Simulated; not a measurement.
# YLuN2: one candidate of a structure search

Aim: relax a trial structure of YLuN2 and see where it ends.

Method: DFT PBE, scalar-relativistic, plane waves, PAW.

## Step 1: The structure to begin with

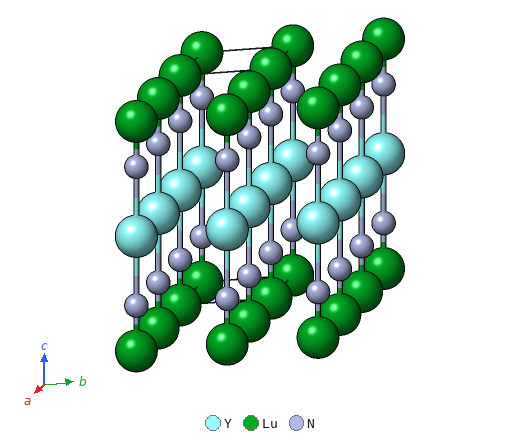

The starting structure, seen slightly off an axis (yttrium light teal, lutetium green, nitrogen light blue). 3×2×1 cells are drawn. Atoms on the faces are drawn again on the opposite ones.

Structure file:

```cif
data_structure
_symmetry_space_group_name_H-M 'P 1'
_symmetry_Int_Tables_number 1
_cell_length_a 3.1269
_cell_length_b 3.1269
_cell_length_c 7.8170
_cell_angle_alpha 90.000
_cell_angle_beta 90.000
_cell_angle_gamma 120.000
_cell_volume 66.19
loop_
_atom_site_label
_atom_site_type_symbol
_atom_site_fract_x
_atom_site_fract_y
_atom_site_fract_z
_atom_site_occupancy
Y1 Y 0.00000 0.00000 0.50000 1
Lu1 Lu 0.00000 0.00000 0.00000 1
N1 N 0.00000 0.00000 0.80216 1
N2 N 0.00000 0.00000 0.19784 1
```

A structure generator made this guess: random cell by space group and Wyckoff sites (P6/mmm, No. 191). The dimensions are guesses.

## Step 2: Probe: one point on a coarse mesh

Contents of input.yaml:

```yaml
crystal:
  lattice:
    - [3.12687208, 0.0, 0.0]
    - [-1.56343604, 2.70795066, 0.0]
    - [0.0, 0.0, 7.81696907]
  atoms:
    - { symbol: "Y", position: [0.0, 0.0, 0.5] }
    - { symbol: Lu, position: [0.0, 0.0, 0.0] }
    - { symbol: "N", position: [0.0, 0.0, 0.80216028] }
    - { symbol: "N", position: [0.0, 0.0, 0.19783972] }
basis:
  ecutwfc: 420
kpoints:
  mp_grid: { grid: [6, 6, 2] }
hamiltonian:
  xc: pbe
scf:
  occupations: { method: gaussian, width: 0.1 }
  lower_state_search: "off"
output:
  forces: true
  stress: true
  eigenvalues: true
```

Started as:

```
> dft run input.yaml --threads 1 --pin off --max-ram 2560MiB --backend cpu --events-out ev --progress --plain --runs-dir out
```

Log, cut to the lines that bear on the results:

```text
Warning: RAYON_NUM_THREADS=1 ignored (pool sized by the plan → 1); use --threads N
[...]
Pseudopotentials: kind: paw
Pseudopotential: Y, paw, valence charge 11, recommended cutoff 420 eV (normal), Y.paw
Pseudopotential: Lu, paw, valence charge 25, recommended cutoff 420 eV (normal), Lu.paw
Pseudopotential: N, paw, valence charge 5, recommended cutoff 420 eV (normal), N.paw
Functional definition: PBE
[...]
Crystal: 4 atoms, lattice volume = 66.190 Å³
Basis set: ecut = 420 eV, 1275 PW (Γ), exchange–correlation on 48×48×108 points (8 copies of the dense FFT grid, shifted against one another)
Bands: 28, of which v1, the nominal top of the filled ones, is band 23 counted from 1 (22 counted from 0)
Symmetry: 24 space group operations
[...]
SCF converged after 12 iterations
Free energy (F): -19339.309868 eV
[...]
E sigma→0 (E₀):  -19339.299067 eV
Entropy (-TS):   -0.021602 eV (-5.400 meV/atom)
Fermi energy:    11.781007 eV
[...]
--- Forces (eV/Å), atoms counted from 1 ---
  atom   1  Y     -0.00000000     0.00000000     0.00000000
  atom   2  Lu     0.00000000     0.00000000     0.00000000
  atom   3  N      0.00000000    -0.00000000   -14.58246493
  atom   4  N      0.00000000    -0.00000000    14.58246493
[...]
--- Stress (GPa, compression-positive) ---
       22.061497       0.000000       0.000000
        0.000000      22.061497       0.000000
        0.000000       0.000000      90.424282
  P = ⅓ Tr σ = 44.8491 GPa (448.491 kbar)
--- Band table (eV; the first three rows and the last of 14) ---
[... band rows left out ...]
[...]
```

Run time: 2.6 s. Hardware: 1 thread of Arm Neoverse V1, shared host; peak memory 0.34 GiB.

Read-out: pressure 44.8 GPa, largest force 14.58 eV/Å, gap on this mesh none (metal). A cheap, loose relaxation comes first.

(Part 1 of 3 ends here.)
